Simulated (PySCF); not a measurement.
C$_{14}$H$_{8}$O$_{3}$: excited-state calculation

C$_{14}$H$_{8}$O$_{3}$, SMILES O=Cc1ccc2ccc3oc(=O)ccc3c2c1, computed with TDDFT B3LYP/6-31G*, vertical, gas phase, core orbitals frozen in the response, virtual orbitals cut by energy (PySCF 2.14.0).

The geometry comes from this level: GFN2-xTB.

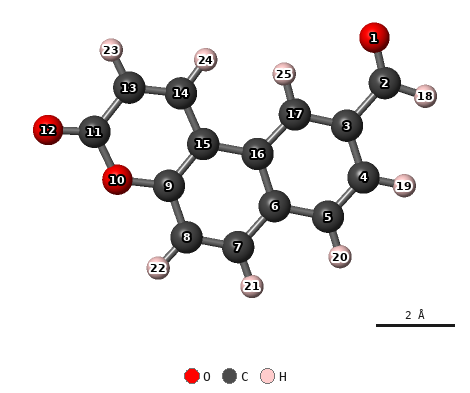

Fig. 1: The structure (ball-and-stick view, seen on its broad side; atoms are numbered from 1 in the order of the input).

### Input file
```
{"job": {"kind": "uv", "basis": "6-31G*", "grid": 1, "kgrid": 0, "vcut": 1.5, "nstates": 6, "ntriplets": 2, "tda": false, "delta": ["ip_vertical"], "pop": true, "xc": "B3LYP"}, "charge": 0, "multiplicity": 1}
O      3.436474     2.810834     0.182349
C      3.652569     1.626574     0.154421
C      2.622208     0.579473     0.129286
C      2.991798    -0.778342     0.096993
C      2.025566    -1.742417     0.073092
C      0.657411    -1.401788     0.079155
C     -0.336015    -2.408839     0.053195
C     -1.659539    -2.091613     0.059122
C     -2.058405    -0.738548     0.091731
O     -3.385124    -0.514781     0.095558
C     -3.925023     0.749056     0.126497
O     -5.123711     0.856299     0.126984
C     -2.971333     1.843075     0.155792
C     -1.640577     1.627076     0.150620
C     -1.121475     0.292920     0.118109
C      0.273180    -0.033518     0.112157
C      1.286768     0.935653     0.136874
H      4.689078     1.233934     0.145810
H      4.038602    -1.043523     0.091933
H      2.293329    -2.788073     0.048816
H     -0.023351    -3.441958     0.028370
H     -2.430387    -2.845022     0.039761
H     -3.395766     2.833839     0.181136
H     -0.960233     2.464157     0.171508
H      1.057394     1.990018     0.162566
```

The first line tells a small driver script what to run in PySCF; the rest is the geometry in Å.

Hardware: 1 CPU thread, shared host.

Command:
```bash
OMP_NUM_THREADS=1 python <driver script> task.json out
```

### Log
```
start: PBE on a coarse grid of 22309 points
cycle   1  E = -762.9223750747  dE =  3.257e+00  |g| = 1.290e+00  |ddm| = 6.200e+00
cycle   2  E = -758.8944056864  dE =  4.028e+00  |g| = 3.648e+00  |ddm| = 5.671e+00
cycle   3  E = -762.7677013970  dE = -3.873e+00  |g| = 1.325e+00  |ddm| = 5.061e+00
cycle   4  E = -763.2515977823  dE = -4.839e-01  |g| = 3.034e-01  |ddm| = 1.403e+00
cycle   5  E = -763.2349282954  dE =  1.667e-02  |g| = 3.761e-01  |ddm| = 6.265e-01
cycle   6  E = -763.2724977962  dE = -3.757e-02  |g| = 1.086e-01  |ddm| = 4.761e-01
cycle   7  E = -763.2753571537  dE = -2.859e-03  |g| = 3.900e-02  |ddm| = 1.563e-01
cycle   8  E = -763.2755633488  dE = -2.062e-04  |g| = 2.818e-02  |ddm| = 6.906e-02
cycle   9  E = -763.2757779653  dE = -2.146e-04  |g| = 7.758e-03  |ddm| = 3.541e-02
final grid: 99478 points
cycle  10  E = -763.9698408561  dE = -3.395e-03  |g| = 1.240e-01  |ddm| = 4.086e-01
cycle  11  E = -763.9599959246  dE =  9.845e-03  |g| = 2.551e-01  |ddm| = 3.597e-01
cycle  12  E = -763.9727765875  dE = -1.278e-02  |g| = 2.428e-02  |ddm| = 2.569e-01
cycle  13  E = -763.9728924584  dE = -1.159e-04  |g| = 4.902e-03  |ddm| = 2.628e-02
cycle  14  E = -763.9728980416  dE = -5.583e-06  |g| = 1.954e-03  |ddm| = 6.494e-03
cycle  15  E = -763.9728982791  dE = -2.375e-07  |g| = 7.481e-04  |ddm| = 2.703e-03
cycle  16  E = -763.9728995341  dE = -1.255e-06  |g| = 1.963e-04  |ddm| = 9.625e-04
cycle  17  E = -763.9728984576  dE =  1.077e-06  |g| = 9.362e-05  |ddm| = 2.875e-04
converged SCF energy = -763.9728984576
Vertical ionisation energy (delta-SCF) = 7.9185 eV   <S^2> = 0.771

Static polarisability (au): isotropic 161.345, principal 48.134 173.152 262.751

Singlet excitations
state   eV       nm        f      main configurations
  1   3.3831    366.5   0.13037   H->L 0.94
  2   3.5342    350.8   0.00003   H-2->L 0.82, H-2->L+1 0.14
  3   4.0535    305.9   0.09740   H->L+1 0.45, H-1->L 0.43
  4   4.1983    295.3   0.00006   H-3->L 0.83, H-3->L+1 0.14
  5   4.2732    290.1   0.03371   H->L+1 0.42, H->L+2 0.22, H-1->L 0.22
  6   4.6655    265.7   0.05189   H-4->L 0.51, H-1->L 0.13, H-1->L+1 0.11

Triplet excitations (Tamm-Dancoff, eV): 2.4430 3.0999
```

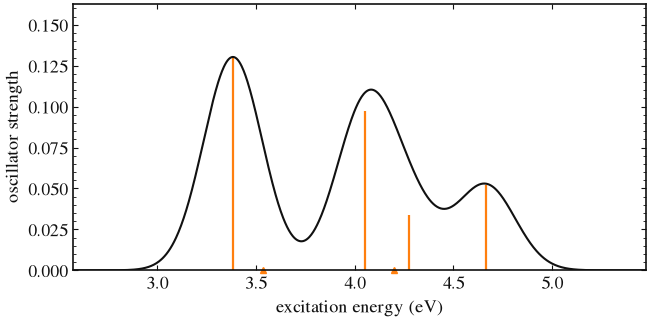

Fig. 2: Computed excitations as sticks (degenerate states added up, dark ones marked on the axis), with a Gaussian envelope of 0.35 eV full width at half maximum, scaled to the tallest. Of the 6 states the lowest lies at 3.38 eV (f = 0.130); the strongest line is at 3.38 eV, or 366 nm (f = 0.130).

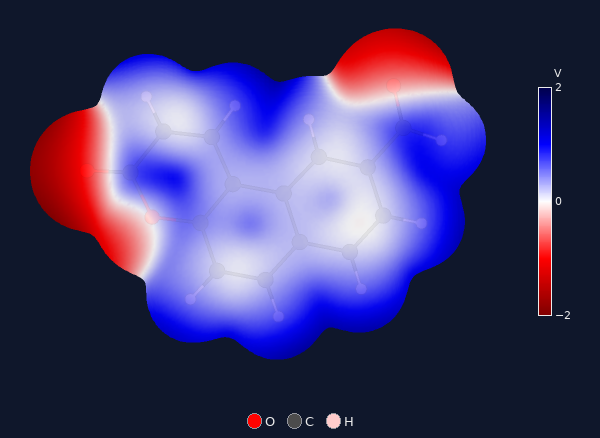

Fig. 3: The electrostatic potential painted on the density surface at 0.002 e/bohr³, seen face on; red is negative and blue positive. Its dipole moment is 4.81 D.

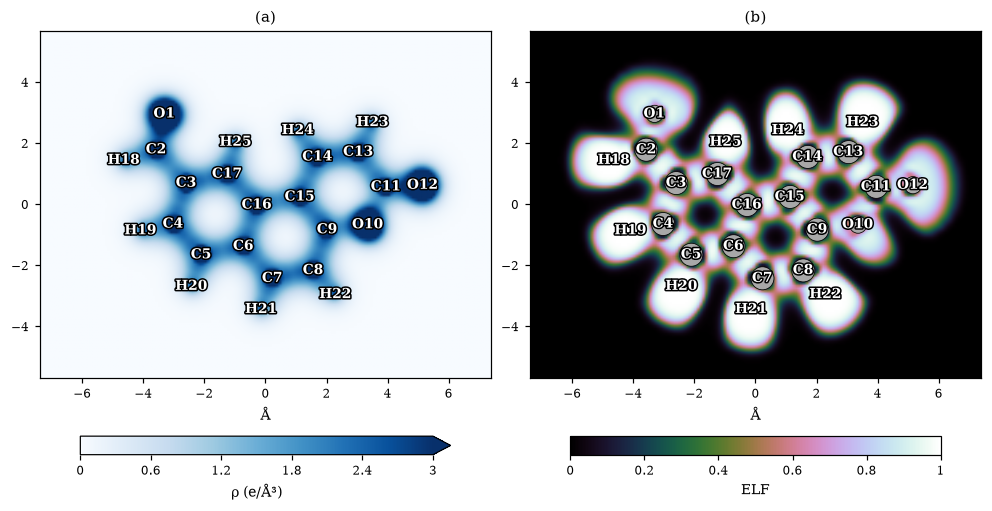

Fig. 4: (a) electron density; (b) ELF on the molecular plane. Grey discs, where drawn, cover atomic cores. C–C (1.35 Å): ρ at the midpoint is about 2.3 e/Å³; the ELF peaks at about 0.95 between the atoms; a multiple bond by its length, whose ELF region spreads away from the axis. C–H (1.08 Å): ρ at the midpoint is about 2 e/Å³; the ELF climbs to about 1 towards the hydrogen, as it does in any bond to H; a covalent bond by its length. C–O (1.35 Å): ρ at the midpoint is about 2.4 e/Å³, with its minimum of 2 e/Å³ about 0.5 Å from C; the ELF peaks at about 0.90 between the atoms (a polar covalent bond).

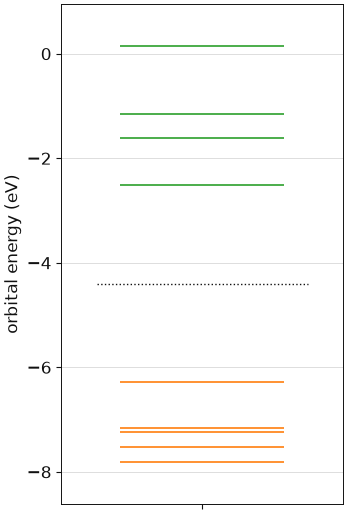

Fig. 5: Orbital energies near the frontier; the dotted line parts filled from empty levels, and levels within 0.02 eV of each other stand side by side. Highest filled −6.29 eV, lowest empty −2.51 eV, 3.78 eV apart.

### Summary

| quantity | value |
| --- | --- |
| outcome | converged |
| total energy | −763.972898 hartree |
| HOMO | −6.29 eV |
| LUMO | −2.51 eV |
| dipole moment | 4.81 D |
| mean polarisability | 161.35 a.u. |
| vertical ionisation energy | 7.92 eV |
| lowest singlet excitation | 3.38 eV |
| wall time | 51 s |
| peak memory | 0.55 GiB |

Hardware: one thread of Arm Neoverse V1. The machine was shared with other jobs.
